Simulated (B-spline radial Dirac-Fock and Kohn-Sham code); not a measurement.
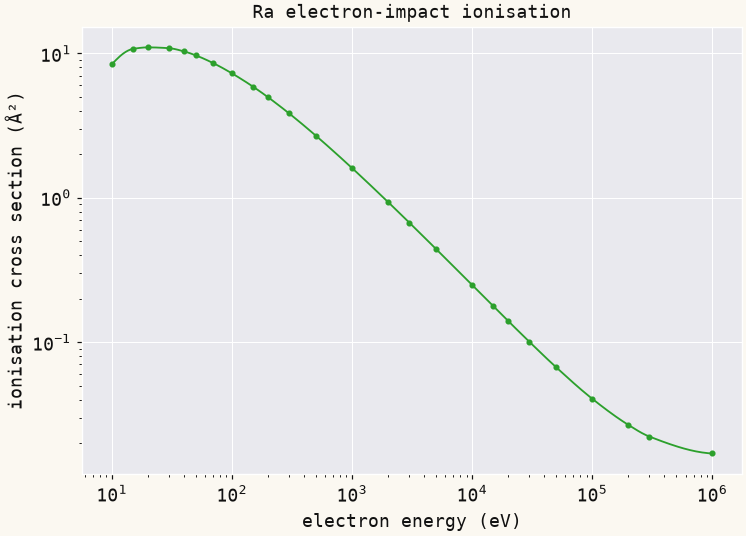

Electron-impact ionisation cross section, summed over subshells, against electron energy. System: the radium atom. Method: the relativistic binary-encounter-Bethe model (direct ionisation alone), good to a few tens of per cent (computed with a B-spline radial code).

The threshold is 5.28 eV. The cross section peaks at 11 Å² near 20 eV, about 3.8 times the threshold, and falls to 0.017 Å² at 1.0 MeV.
